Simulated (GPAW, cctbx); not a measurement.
# How the cutoff changes the density of TiO₂

TiO₂, tetragonal, space group I4₁/amd (No. 141); a = 3.809 Å and c = 9.703 Å. Three structure factors of the conventional cell, by PBE in GPAW, with cutoffs from 300 eV to 750 eV on a 5 × 5 × 5 mesh. The cell and the atoms were relaxed with PBE first.

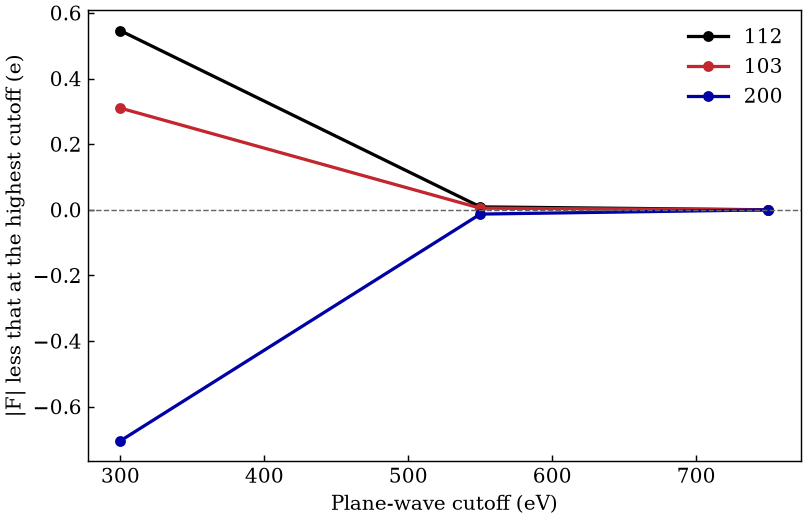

At 300 eV the worst of the three is off by 0.704 e from the last run. From 550 eV on, all three stay within 0.02 e of it. Bonding changes these structure factors by 2.39, 1.73 and 1.24 e.

Values given without a source come from calculations.

What the underlying runs cost (TiO2), on shared hosts:

| program | run | level | atoms | k-mesh | cutoff | hardware | runs | wall time |
| --- | --- | --- | --- | --- | --- | --- | --- | --- |
| GPAW | SCF and density | PBE | 6 | 5×5×5 | 550 eV | 4 MPI ranks of Arm Neoverse V1 | 1 | 19 s |
| cctbx | structure factors | – | – | – | – | 1 thread of Arm Neoverse V1 | 3 | 0.3 to 0.41 s each |
| GPAW | SCF and density | PBE | 6 | 5×5×5 | 300 eV | 4 MPI ranks of Arm Neoverse V1 | 1 | 12 s |
| GPAW | SCF and density | PBE | 6 | 5×5×5 | 750 eV | 4 MPI ranks of Arm Neoverse V1 | 1 | 31 s |

Each time is that of one step. Some steps read the files of earlier runs, which need not all be listed here.
